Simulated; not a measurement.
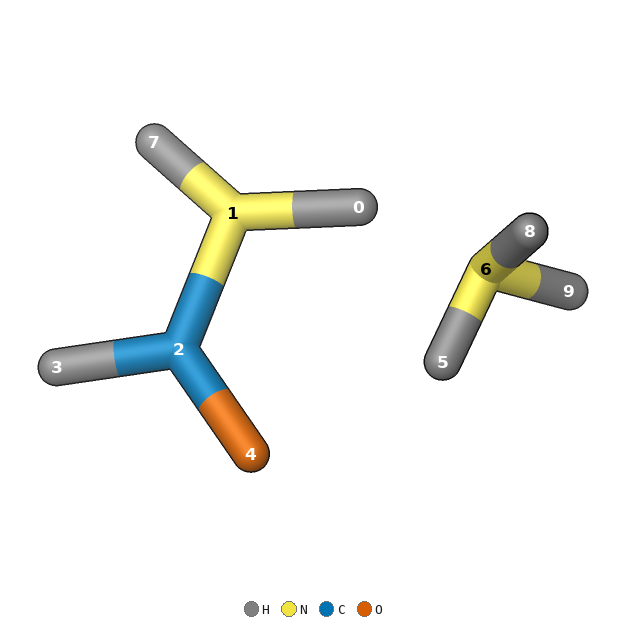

Starting geometry of the run. Atoms are numbered from 0, in the order of the input.

Input:

```yaml
crystal:
  periodic: [false, false, false]
  atoms:
    - {symbol: H, position_ang: [-0.377651, 0.649607, 0.287043]}
    - {symbol: N, position_ang: [0.448461, 0.321628, 1.007339]}
    - {symbol: C, position_ang: [1.078157, -0.766596, 0.522420]}
    - {symbol: H, position_ang: [1.907915, -1.174231, 1.149565]}
    - {symbol: O, position_ang: [0.820920, -1.334793, -0.528826]}
    - {symbol: H, position_ang: [-0.609432, -0.245682, -1.132793]}
    - {symbol: N, position_ang: [-1.079395, 0.505043, -0.846572]}
    - {symbol: H, position_ang: [0.820757, 0.633265, 1.898634]}
    - {symbol: H, position_ang: [-0.962448, 1.197350, -1.576638]}
    - {symbol: H, position_ang: [-2.047382, 0.214411, -0.779972]}
basis:
  gaussian: {orbitals: def2-TZVP}
hamiltonian: {xc: pbe0, dispersion: d4}
relax: {f_tol: 0.005, max_steps: 200}
```

Output (its end):

```
mean field -6158.05455212 eV, -226.3043307112 hartree, gradient 7.0e-6 eV, S^2 0.000000; 1 other end points of the search recorded, 0 dependent functions left out
the calculation of the forces begins
reference -6158.05457980 eV, -226.3043317284 hartree; 17, 17 occupied and 143, 143 virtual orbitals, 905 factors
Total energy: -6158.15707365 eV, -226.3080983078 hartree
Atom 0 at    -0.162946     0.641778     0.585728 Å, force    -0.001221     0.002681    -0.000162 eV/Å
Atom 1 at     0.607082     0.228119     1.117586 Å, force     0.000854    -0.001452    -0.000898 eV/Å
Atom 2 at     1.225323    -0.850639     0.614281 Å, force     0.000420    -0.000458    -0.000200 eV/Å
Atom 3 at     2.044788    -1.226513     1.256080 Å, force    -0.000649     0.001368     0.001861 eV/Å
Atom 4 at     0.943549    -1.390790    -0.437460 Å, force     0.001347    -0.000649     0.000697 eV/Å
Atom 5 at    -0.744551    -0.206966    -1.264654 Å, force    -0.000563     0.001262    -0.000459 eV/Å
Atom 6 at    -1.316164     0.606362    -1.041202 Å, force    -0.000626    -0.000478    -0.000353 eV/Å
Atom 7 at     0.901506     0.616313     1.994460 Å, force     0.000507    -0.002326    -0.001192 eV/Å
Atom 8 at    -1.214585     1.272322    -1.796924 Å, force    -0.001084    -0.000765     0.000512 eV/Å
Atom 9 at    -2.284099     0.310016    -1.027695 Å, force     0.001016     0.000817     0.000192 eV/Å
Dipole moment:    -0.175009     0.437886     0.299108 e Å
```

The PBE0-D4/def2-TZVP run behind this (10 atoms in its input) took 15 s of wall time on 4 threads (processor not recorded). The program was a development build.
